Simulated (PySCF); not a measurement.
**Solver options tried on ZnCd**

Aim: find out which solver settings change the answer for ZnCd.

Computed with PySCF 2.14.0. Level: each script names its method and basis.

4 further runs of the same task are left out: 1 for a known fault of the program, 3 that didn't finish.

## 1. The system as given

ZnCd: 2 atoms, charge 0, spin multiplicity 1.

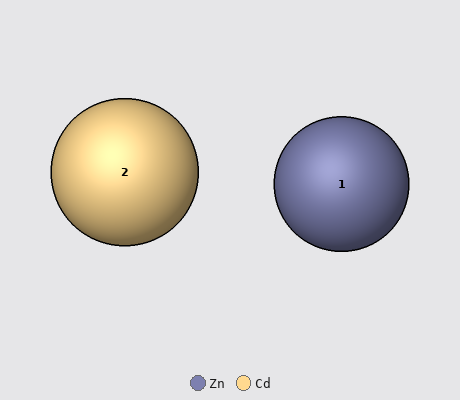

Start geometry, drawn with zinc blue, cadmium orange; atoms are numbered from 1 in the order of the file.

## 2. The run that the others are compared with

Contents of input.py:

```python
from pyscf import gto, scf

mol = gto.M(
    atom='Zn 0 0 0; Cd 0 0 2.331',
    basis='3-21g',
    charge=0,
    spin=0,
    verbose=3,
)
mf = scf.UHF(mol)
mf.kernel()
mf.nuc_grad_method().kernel()
mf.dip_moment()
print('orbital energies (hartree):', [e[max(0, n-3):n+3].round(4) for e, n in zip(mf.mo_energy, mol.nelec)])
```

Launch:

```
$ OMP_NUM_THREADS=1 python input.py
```

The log of this run is left out.

It gives: E(SCF) = -7208.741451 Eh, μ = 0.28 D, gradient on the second atom -0.0639 Eh/bohr.

No relativity is included for the heavy element. The bond length is a typed value, not an optimised one.

## 3. Smearing width 0.005 hartree

Variant 1 changes smearing width: none → 0.005 hartree; step after the SCF: gradient → none.

Changes to input.py since step 2:

```diff
@@ -10,4 +10,4 @@
 mf = scf.UHF(mol)
+mf = scf.addons.smearing_(mf, sigma=0.005, method='fermi')
 mf.kernel()
-mf.nuc_grad_method().kernel()
 mf.dip_moment()
```

Launch:

```
$ OMP_NUM_THREADS=1 python input.py
```

The program printed:

```text
converged SCF energy = -7208.74145119517  <S^2> = 3.4083314e-10  2S+1 = 1
Dipole moment(X, Y, Z, Debye):  0.00000, -0.00000, -0.27937
orbital energies (hartree): [array([-0.6518, -0.3764, -0.2006,  0.0142,  0.0142,  0.0373]), array([-0.6518, -0.3764, -0.2006,  0.0142,  0.0142,  0.0373])]
```

It took 1 s on 1 thread of Arm Neoverse V2, shared host.

This run: E(SCF) = -7208.741451 Eh (no change), μ = 0.28 D.

The energy is that at the smeared occupations, without the entropy term.

## 4. DIIS space 4

Variant 2 changes DIIS space: default → 4.

Changes to input.py since step 2:

```diff
@@ -10,2 +10,3 @@
 mf = scf.UHF(mol)
+mf.diis_space = 4
 mf.kernel()
```

Launch:

```
$ OMP_NUM_THREADS=1 python input.py
```

The program printed:

```text
converged SCF energy = -7208.74145119581  <S^2> = 3.5256932e-08  2S+1 = 1.0000001
--------------- UHF gradients ---------------
         x                y                z
0 Zn     0.0000000000    -0.0000000000     0.0639406505
1 Cd    -0.0000000000     0.0000000000    -0.0639406505
----------------------------------------------
Dipole moment(X, Y, Z, Debye):  0.00000,  0.00000, -0.27936
orbital energies (hartree): [array([-0.6517, -0.3764, -0.2006,  0.0142,  0.0142,  0.0373]), array([-0.6518, -0.3764, -0.2006,  0.0142,  0.0142,  0.0373])]
```

Run time: 2.6 s. Hardware: 1 thread of Arm Neoverse V2, shared host.

This run: E(SCF) = -7208.741451 Eh (no change), μ = 0.28 D, gradient on the second atom -0.0639 Eh/bohr.

## 5. Initial guess mod_huckel

Variant 3 changes initial guess: minao → mod_huckel.

Changes to input.py since step 2:

```diff
@@ -10,2 +10,3 @@
 mf = scf.UHF(mol)
+mf.init_guess = 'mod_huckel'
 mf.kernel()
```

Launch:

```
$ OMP_NUM_THREADS=1 python input.py
```

The program printed:

```text
converged SCF energy = -7208.74145119549  <S^2> = 3.6374104e-10  2S+1 = 1
--------------- UHF gradients ---------------
         x                y                z
0 Zn     0.0000000000     0.0000000000     0.0639408704
1 Cd    -0.0000000000    -0.0000000000    -0.0639408704
----------------------------------------------
Dipole moment(X, Y, Z, Debye):  0.00000,  0.00000, -0.27945
orbital energies (hartree): [array([-0.6518, -0.3764, -0.2006,  0.0142,  0.0142,  0.0373]), array([-0.6518, -0.3764, -0.2006,  0.0142,  0.0142,  0.0373])]
```

It took 2.7 s on 1 thread of Arm Neoverse V2, shared host.

Outcome: E(SCF) = -7208.741451 Eh (no change), μ = 0.28 D, gradient on the second atom -0.0639 Eh/bohr.

## 6. DIIS space 20

Variant 4 changes DIIS space: default → 20.

Changes to input.py since step 2:

```diff
@@ -10,2 +10,3 @@
 mf = scf.UHF(mol)
+mf.diis_space = 20
 mf.kernel()
```

Launch:

```
$ OMP_NUM_THREADS=1 python input.py
```

The program printed:

```text
converged SCF energy = -7208.74145119547  <S^2> = 1.4330226e-10  2S+1 = 1
--------------- UHF gradients ---------------
         x                y                z
0 Zn     0.0000000000    -0.0000000000     0.0639409042
1 Cd    -0.0000000000     0.0000000000    -0.0639409042
----------------------------------------------
Dipole moment(X, Y, Z, Debye): -0.00000, -0.00000, -0.27941
orbital energies (hartree): [array([-0.6518, -0.3764, -0.2006,  0.0142,  0.0142,  0.0373]), array([-0.6518, -0.3764, -0.2006,  0.0142,  0.0142,  0.0373])]
```

Run time: 2.6 s. Hardware: 1 thread of Arm Neoverse V2, shared host.

Outcome: E(SCF) = -7208.741451 Eh (no change), μ = 0.28 D, gradient on the second atom -0.0639 Eh/bohr.

## 7. Initial guess atom

Variant 5 changes initial guess: minao → atom.

Changes to input.py since step 2:

```diff
@@ -10,2 +10,3 @@
 mf = scf.UHF(mol)
+mf.init_guess = 'atom'
 mf.kernel()
```

Launch:

```
$ OMP_NUM_THREADS=1 python input.py
```

The program printed:

```text
converged SCF energy = -7208.74145119548  <S^2> = 1.7834623e-11  2S+1 = 1
--------------- UHF gradients ---------------
         x                y                z
0 Zn     0.0000000000     0.0000000000     0.0639408728
1 Cd    -0.0000000000    -0.0000000000    -0.0639408728
----------------------------------------------
Dipole moment(X, Y, Z, Debye):  0.00000,  0.00000, -0.27945
orbital energies (hartree): [array([-0.6518, -0.3764, -0.2006,  0.0142,  0.0142,  0.0373]), array([-0.6518, -0.3764, -0.2006,  0.0142,  0.0142,  0.0373])]
```

It took 2.7 s on 1 thread of Arm Neoverse V2, shared host.

Outcome: E(SCF) = -7208.741451 Eh (no change), μ = 0.28 D, gradient on the second atom -0.0639 Eh/bohr.

## 8. Comparison

```csv
run,E(SCF) (hartree),from base (eV),gap (eV),SCF dipole (D)
base,-7208.741451,0,5.85,0.28
smearing width 0.005 hartree,-7208.741451,0.0000,n/a,0.28
DIIS space 4,-7208.741451,0.0000,5.85,0.28
initial guess mod_huckel,-7208.741451,0.0000,5.85,0.28
DIIS space 20,-7208.741451,0.0000,5.85,0.28
initial guess atom,-7208.741451,0.0000,5.85,0.28
```

Wall time on 1 thread of Arm Neoverse V2, shared host, start-up included: base 2.6 s; smearing width 0.005 hartree 1 s; DIIS space 4 2.6 s; initial guess mod_huckel 2.7 s; DIIS space 20 2.6 s; initial guess atom 2.7 s.

**Reading.** With smearing width 0.005 hartree or DIIS space 4 or initial guess mod_huckel or DIIS space 20 or initial guess atom the SCF ends at the base energy.
